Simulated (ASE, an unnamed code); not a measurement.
# A ladder of settings on fluorite-type CaF2, an end member of the CaF2–CdF2 series (96 atoms), part 2 of 3

One fixed geometry of fluorite-type CaF2, an end member of the CaF2–CdF2 series (96 atoms) is solved on a ladder of settings. A setting counts as converged where the r.m.s. difference of forces stays under 1 % of the r.m.s. force.

unnamed code; Kohn-Sham DFT, PBE, PAW (set soft_2), plane waves.

The cell: 32 Ca and 64 F. The Brillouin zone is sampled at Γ only, in a cell whose shortest periodic width is 11 Å.

So far. Step 3 (Functional revPBE): Forces differ from the reference by 19 meV/Å r.m.s., 2.5 % of their size; the pressure by +3.2 GPa and the gap by +0.26 eV. Step 4 (Support functions medium): Forces differ from the reference by 0.57 meV/Å r.m.s., 0.074 % of their size, well within a tolerance of 1 %; the energy by -5.2 meV/atom. It took 2.2 min and 13 cycles; the reference's time can't be set against it, since the two runs asked for unlike analyses.

**5. Accuracy high**

The program's preset is set to high. The cutoff stays at 420 eV, so this doesn't test the plane-wave basis.

This step: Kohn-Sham DFT, PBE, PAW (set soft_2), plane waves (unnamed code).

The input, input.yaml:

```yaml
crystal:
  lattice:
    - [10.926, 0.0, 0.0]
    - [0.0, 10.926, 0.0]
    - [0.0, 0.0, 10.926]
  atoms:
    [... the 96 atom lines of step 2 ...]
kpoints:
  mp_grid: { grid: [1, 1, 1] }
hamiltonian:
  xc: pbe
scf:
  occupations: { method: fermi_dirac, width: 0.025 }
output:
  forces: true
  stress: true
  populations: true
  dos:
    method: { smearing: { sigma: 0.1 } }
    de: 0.1
    projected: { site_lists: { Ca: [Ca], F: [F] } }
  eigenvalues: true
accuracy: high
```

Run with:

```console
$ dft run input.yaml --threads 8 --pin off --max-ram 15872MiB --backend cpu --events-out ev --progress --plain --runs-dir out
```

Numbers of over 12 decimals in the logs are rounded to 6 here.

The program printed:

```text
[...]
Crystal: 96 atoms, lattice volume = 1304.318 Å³
Basis set: ecut = 420 eV, 25533 PW (Γ), exchange–correlation on 180×180×180 points (8 copies of the dense FFT grid, shifted against one another)
Bands: 480, of which v1, the nominal top of the filled ones, is band 384 counted from 1 (383 counted from 0)
Symmetry: 1 space group operations
[...]
k-points: 1
[...]
SCF iter   1: F=—  HF=-110066.087408 eV  |F-HF|=—  |Δ(HF+E_count)|=         —  Δρ=9.47e-4  dr2=1.07e-2  ethr=1.77e-3  ⟨swp⟩=7.0  Hψ=2060  notcnv=0  defer=78
[...]
SCF iter   9: F=—  HF=-110066.103640 eV  |F-HF|=—  |Δ(HF+E_count)|=   7.01e-9  Δρ=6.78e-7  dr2=4.71e-9  ethr=7.59e-12  ⟨swp⟩=2.0  Hψ=743  notcnv=0
SCF iter  10: F=-110066.103640 eV  HF=-110066.103640 eV  |F-HF|=4.07e-10  |Δ(HF+E_count)|=   8.00e-9  Δρ=1.47e-7  dr2=2.81e-10  ethr=1.00e-12  ⟨swp⟩=4.0  Hψ=1423  notcnv=0
SCF 1 converged in 10 iterations: F = -110066.103640 eV  dr2 = 2.81e-10
[...]
SCF converged after 10 iterations
Free energy (F): -110066.103640 eV
[...]
Internal energy: -110066.103640 eV  (E = F + TS)
E sigma→0 (E₀):  -110066.103640 eV
Fermi energy:    7.230014 eV
[...]
Σ components = -110066.103640   (vs F -110066.103640, Δ=0.00e0)
--- Forces (eV/Å), atoms counted from 1 ---
  atom   1  Ca     0.15026751    -0.17315939     0.51325227
  atom   2  F     -0.05781649     0.56777415     0.21763148
  atom   3  F      0.55140666    -0.00339627     0.53304736
  atom   4  Ca     0.84967034     0.78541867     0.40747824
[...]
atom  96  F     -0.36643605     0.24780270     0.02100951
  max |Σ_I F_I| component: 7.71e-6 eV/Å
--- Stress (GPa, compression-positive) ---
        4.903645       0.256877      -0.182252
        0.256877       4.845030      -0.628699
       -0.182252      -0.628699       4.621319
  P = ⅓ Tr σ = 4.7900 GPa (47.900 kbar)
--- Band table (eV) ---
[...]
--- Löwdin populations: 96 sites ---
  site symbol       q [e]
     0     Ca      8.2566
     1      F      7.7670
     2      F      7.7672
[...]
95      F      7.7675
  spilling = 0.008792 (of n_electrons = 768.000000)
```

The job ended after 20 s (8 threads of Arm Neoverse V1, shared host; peak memory 2.1 GiB).

Forces differ from the reference by 0.01 meV/Å r.m.s., 0.0013 % of their size, well within a tolerance of 1 %.

**6. Cutoff 500 eV**

A higher cutoff tests whether the basis of the reference is converged. It goes from 420 to 500 eV.

Changes to input.yaml since step 5:

```diff
@@ -22,2 +22,3 @@
   eigenvalues: true
-accuracy: high
+basis:
+  ecutwfc: "500 eV"
```

The program printed:

```text
[...]
Crystal: 96 atoms, lattice volume = 1304.318 Å³
Basis set: ecut = 500 eV, 33059 PW (Γ), exchange–correlation on 160×160×160 points (8 copies of the dense FFT grid, shifted against one another)
Bands: 480, of which v1, the nominal top of the filled ones, is band 384 counted from 1 (383 counted from 0)
Symmetry: 1 space group operations
[...]
k-points: 1
[...]
SCF iter   1: F=—  HF=-110066.352393 eV  |F-HF|=—  |Δ(HF+E_count)|=         —  Δρ=1.48e-3  dr2=1.40e-2  ethr=1.77e-3  ⟨swp⟩=7.0  Hψ=2060  notcnv=0  defer=78
[...]
SCF iter   7: F=—  HF=-110066.368309 eV  |F-HF|=—  |Δ(HF+E_count)|=   1.29e-6  Δρ=6.40e-6  dr2=3.48e-7  ethr=3.45e-10  ⟨swp⟩=2.0  Hψ=708  notcnv=0  defer=89
SCF iter   8: F=-110066.368310 eV  HF=-110066.368310 eV  |F-HF|=3.02e-8  |Δ(HF+E_count)|=   1.90e-7  Δρ=3.25e-6  dr2=9.17e-8  ethr=1.30e-11  ⟨swp⟩=15.0  Hψ=2921  notcnv=0
SCF 1 converged in 8 iterations: F = -110066.368310 eV  dr2 = 9.17e-8
[...]
SCF converged after 8 iterations
Free energy (F): -110066.368310 eV
[...]
Internal energy: -110066.368310 eV  (E = F + TS)
E sigma→0 (E₀):  -110066.368310 eV
Fermi energy:    7.230453 eV
[...]
Σ components = -110066.368310   (vs F -110066.368310, Δ=0.00e0)
--- Forces (eV/Å), atoms counted from 1 ---
  atom   1  Ca     0.15009349    -0.17287462     0.51299622
  atom   2  F     -0.05782826     0.56744628     0.21745332
  atom   3  F      0.55173929    -0.00347286     0.53274629
  atom   4  Ca     0.85001454     0.78566313     0.40792915
[...]
atom  96  F     -0.36630566     0.24732369     0.02074576
  max |Σ_I F_I| component: 2.42e-5 eV/Å
--- Stress (GPa, compression-positive) ---
        4.909878       0.256971      -0.182382
        0.256971       4.851797      -0.628861
       -0.182382      -0.628861       4.628072
  P = ⅓ Tr σ = 4.7966 GPa (47.966 kbar)
--- Band table (eV) ---
[...]
--- Löwdin populations: 96 sites ---
  site symbol       q [e]
     0     Ca      8.2570
     1      F      7.7658
     2      F      7.7660
[...]
95      F      7.7664
  spilling = 0.008870 (of n_electrons = 768.000000)
```

Wall time 19 s (8 threads); peak memory 2.4 GiB.

Forces differ from the reference by 0.35 meV/Å r.m.s., 0.046 % of their size, well within a tolerance of 1 %; the energy by -2.8 meV/atom.

**7. A run with a doubtful setting**

A doubtful change is made on purpose, to see how the program answers.

This step: Kohn-Sham DFT, PBE+U, PAW (set soft_2), plane waves (unnamed code).

input.yaml, the sections that differ from step 6:

```yaml
hamiltonian:
  xc: pbe
  hubbard: { sites: [{ species: Ca, l: p, u_eff: 20.0 }] }
scf:
  occupations: { method: fermi_dirac, width: 0.025 }
  max_iter: 75
output:
  forces: true
# crystal, kpoints: as in step 6
# basis: removed
```

The program printed:

```text
Ca: projections on atomic orbitals take those of the free atom [Ne] 3s2 3p6 4s2, of charge +0.00 (hamiltonian.pseudopotentials.projection_atoms); the dataset's partial waves leave at most 2.9e-7 of an orbital's norm unspanned inside its sphere
Ca: the file doesn't list 4p, so it is added from the neutral free atom; the dataset's partial waves leave at most 9.7e-4 of an orbital's norm unspanned inside its sphere
F: projections on atomic orbitals take those of the free atom [He] 2s2 2p5, of charge +0.00 (hamiltonian.pseudopotentials.projection_atoms); the dataset's partial waves leave at most 1.6e-8 of an orbital's norm unspanned inside its sphere
[...]
Crystal: 96 atoms, lattice volume = 1304.318 Å³
Basis set: ecut = 420 eV, 25533 PW (Γ), exchange–correlation on 150×150×150 points (8 copies of the dense FFT grid, shifted against one another)
Bands: 480, of which v1, the nominal top of the filled ones, is band 384 counted from 1 (383 counted from 0)
Symmetry: 1 space group operations
[...]
k-points: 1
[...]
SCF iter   1: F=—  HF=-109982.769717 eV  |F-HF|=—  |Δ(HF+E_count)|=         —  Δρ=1.16e-1  dr2=2.07e2  ethr=3.10e-3  ⟨swp⟩=11.0  Hψ=2698  notcnv=0
[...]
SCF iter  11: F=-109922.341733 eV  HF=-109922.341733 eV  |F-HF|=1.88e-9  |Δ(HF+E_count)|=   1.06e-7  Δρ=1.60e-6  dr2=2.94e-8  ethr=1.30e-11  ⟨swp⟩=4.0  Hψ=1597  notcnv=0
SCF 1 converged in 11 iterations: F = -109922.341733 eV  dr2 = 2.94e-8
[...]
SCF converged after 11 iterations
Free energy (F): -109922.341733 eV
[...]
Internal energy: -109922.341733 eV  (E = F + TS)
E sigma→0 (E₀):  -109922.341733 eV
Fermi energy:    7.741284 eV
[...]
--- Forces (eV/Å), atoms counted from 1 ---
  atom   1  Ca     0.24829994    -0.43350305     0.73815012
  atom   2  F     -0.13818352     0.53423336     0.31766538
  atom   3  F      0.53132470     0.00093520     0.60860331
  atom   4  Ca     0.80664686     0.66785517    -0.00145324
  atom   5  F     -0.95282627     0.03873202     0.00697494
  atom   6  F      0.59359384    -0.23660884    -1.88812833
  atom   7  Ca    -0.83737931    -0.36483463     0.57695039
  atom   8  F     -1.35381933    -0.66625866     1.53912398
  atom   9  F     -0.28097057    -0.38437577    -0.11197276
  atom  10  Ca    -0.74228946     0.24034021     1.93641749
  atom  11  F      0.26200749     0.37492539    -0.43784495
  atom  12  F      0.56508548     0.86819597    -0.45589796
  atom  13  Ca    -0.95780166    -1.34094880     0.46297180
  atom  14  F     -0.23571671     0.19827048     0.28133728
[...]
atom  95  F      0.40748046     0.01811141     0.72422900
  atom  96  F     -0.27301263     0.12599940     0.11560037
  max |Σ_I F_I| component: 5.56e-5 eV/Å
Occupation matrices written to <dir>
```

It took 17 s on 8 threads; peak memory 2 GiB; 2.1 min of CPU time.

The run converged on the changed input; its numbers don't describe the system as set up.

The fault in the input: an enormous U (hamiltonian.hubbard = {"sites": [{"species": "Ca", "l": "p", "u_eff": 20.0}]}). The fix is to take out hamiltonian.hubbard.

Against the plane-wave single point:

| Property | Result |
| --- | --- |
| r.m.s. difference of force components | 118.8 meV/Å |
| longest difference of force vectors | 427.7 meV/Å |
| force difference over r.m.s. force | 15.6 % |

**8. All settings compared**

Each row is set against the plane-wave reference (Kohn-Sham DFT, PBE, PAW (set soft_2), plane waves; r.m.s. force component 0.761 eV/Å). Energies are set beside the reference only for runs with its functional, potentials and electron count. The program adds a Pulay correction for the finite basis to its stress, so pressure follows the cutoff otherwise than in a code without one. Times are for 8 threads of Arm Neoverse V1, shared host. The reference's time includes ELF and grids, which some other runs skip.

```tsv
run	Δ force, r.m.s. (meV/Å)	share of r.m.s. force (%)	Δ energy (meV/atom)	Δ pressure (GPa)	Δ gap (eV)	cycles	time	host memory (GiB)
reference	-	-	-	-	-	8	17 s	1.9
functional revPBE	18.7	2.45	-	3.17	0.265	9	17 s	1.9
support functions medium	0.567	0.0744	-5.16	-0.0104	-0.0021	13	2.2 min	4.6
accuracy high	0.01	0.0013	0	0	0	10	20 s	2.1
cutoff 500 eV	0.35	0.046	-2.76	0.0065	-2.0e-4	8	19 s	2.4
```

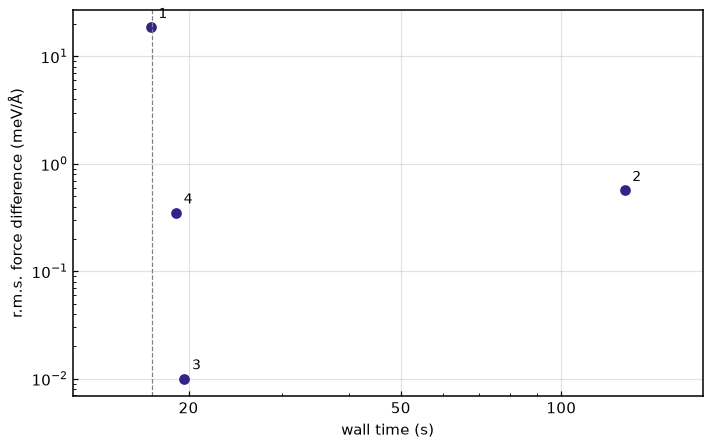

Force difference from the reference against wall time; the dashed line marks the reference's time. Points: 1 functional revPBE; 2 support functions medium; 3 accuracy high; 4 cutoff 500 eV.

**9. What the reference run shows**

The comparisons rest on this run, so its electronic structure is set out here.

Length of the force by element:

```tsv
element	coordination	atoms	mean length of the force (eV/Å)	spread	least	most
Ca	all	32	1.36	0.638	0.562	3.94
F	all	64	1.04	0.622	0.143	3.68
```

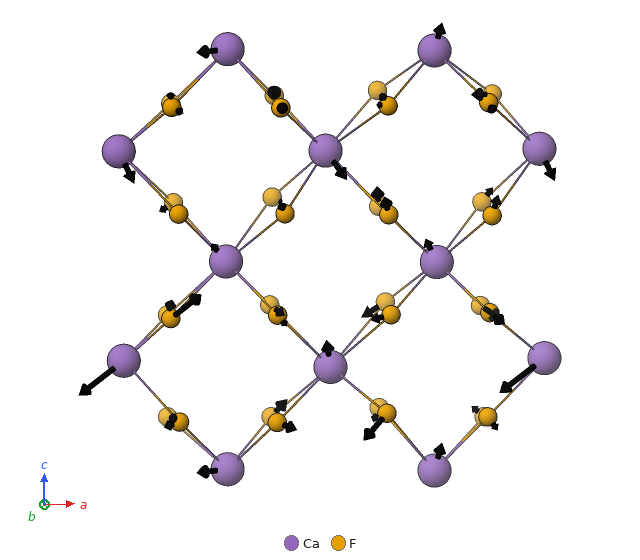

Forces as arrows; the longest in the cell is 3.94 eV/Å. Drawn is a slice 4 Å thick, seen along the normal of the ac plane.

Löwdin charges by element (they lack the spilled electrons, 0.070 e an atom on average):

```tsv
element	coordination	atoms	mean charge (e)	spread	least	most
Ca	all	32	1.74	0.0018	1.74	1.75
F	all	64	-0.766	0.002	-0.770	-0.758
```

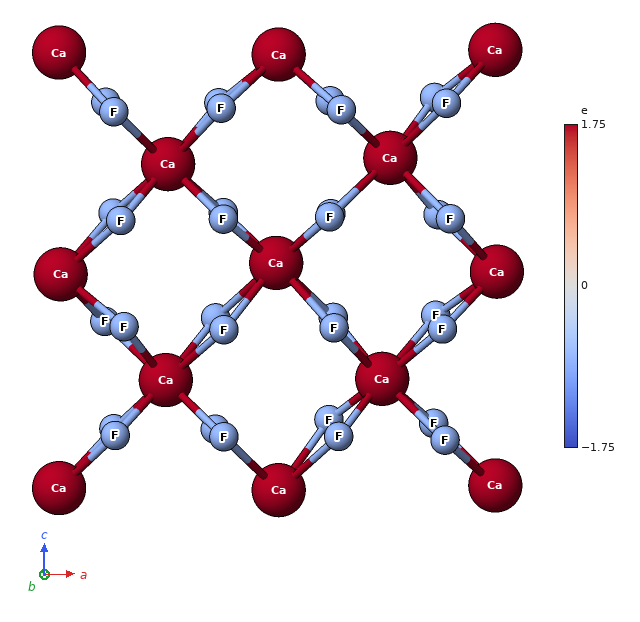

Atoms coloured by Löwdin charge. Drawn is a slice 4 Å thick, seen along the normal of the ac plane.

Density of states as counts of states in windows of 1 eV (from the Fermi level), total and the larger projections:

```tsv
from (eV)	to (eV)	total	F p
-14	-8	0.0	0.0
-8	-7	0.9	0.8
-7	-6	64.4	60.9
-6	-5	147.8	141.5
-5	-4	120.1	117.0
-4	-3	50.7	49.9
-3	-2	0.1	0.1
-2	2	0.0	0.0
2	3	0.2	0.0
3	4	8.4	0.3
4	5	46.0	1.4
```

Between -26 and -14 eV lie 320 more states.

The stored curve holds about 704 of the 768 electrons; the rest, give or take the few that broadening carries across the Fermi level, lie in deeper levels below its range.

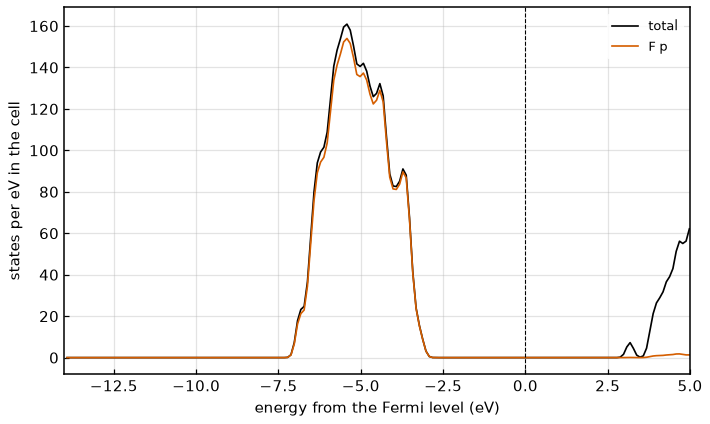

Total and projected density of states, with the broadening of the input.

The levels nearest the highest filled one (over half full), pooled over k-points and spins:

```tsv
level less the highest filled one (eV)	occupation
-0.369	2
-0.333	2
-0.276	2
-0.232	2
-0.123	2
0	2
6.34	0
6.99	0
7.06	0
7.17	0
7.21	0
7.29	0
```

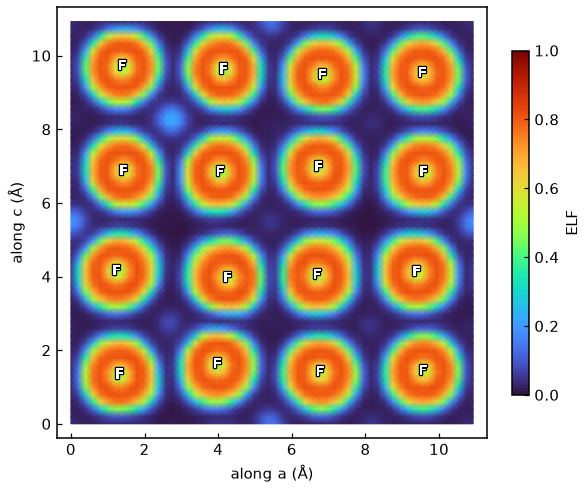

ELF in the ac plane at fractional y = 0.115, with atoms of F within 0.2 Å of it. It is the smooth field of the valence electrons, not physical close to the nuclei.

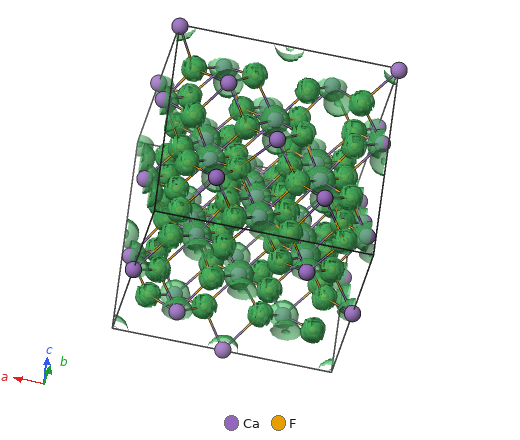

Surface of ELF = 0.8.

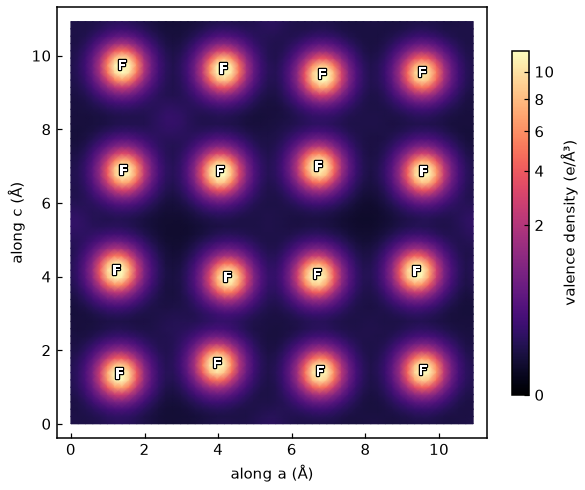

Valence density in the ac plane at fractional y = 0.115, with atoms of F within 0.2 Å of it. It is the smooth field of the valence electrons, not physical close to the nuclei. The colour scale is stretched toward low values.

Mean Löwdin charges: Ca +1.74, F -0.77 e (they miss 0.88 % of the electrons, so they add up to more than the cell's charge).

[end of part 2 of 3]

[Logs are printed without paths, hosts, clocks, repeated set-up lines and the standing remarks that a program may print on its own settings, such as how far it seeks lower states.]

[Hosts, paths, dates, database ids (printed as entryN), source tags and the programs' standing remarks are cut or masked in the printed files.]
